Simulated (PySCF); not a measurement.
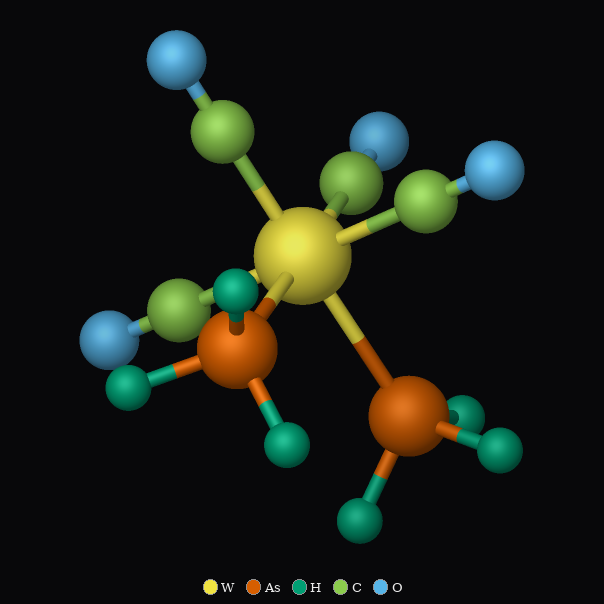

The picture shows a molecular structure as a ball-and-stick model.

Charge 0, singlet. Computed geometry: PBE0-D3(BJ)/def2-SVP optimisation. No frequency run is at hand to confirm it as a minimum.

Description:

It has 17 atoms: 4 carbon, 6 hydrogen, 2 arsenic, 4 oxygen and 1 tungsten (C4H6As2O4W). As SMILES it reads `[O+]#[C-]->[W](<-[AsH3])(<-[AsH3])(<-[C-]#[O+])(<-[C-]#[O+])<-[C-]#[O+]`. Coordination: 1 W octahedral; 2 As tetrahedral; 4 C linear.

Run time: the PBE0-D3(BJ)/def2-SVP geometry optimisation behind this (17 atoms in its input) took 3.7 min of wall time on 2 threads of Intel Xeon Platinum 8488C, with a peak memory of 1.7 GiB. The host was shared, so the time is rough.
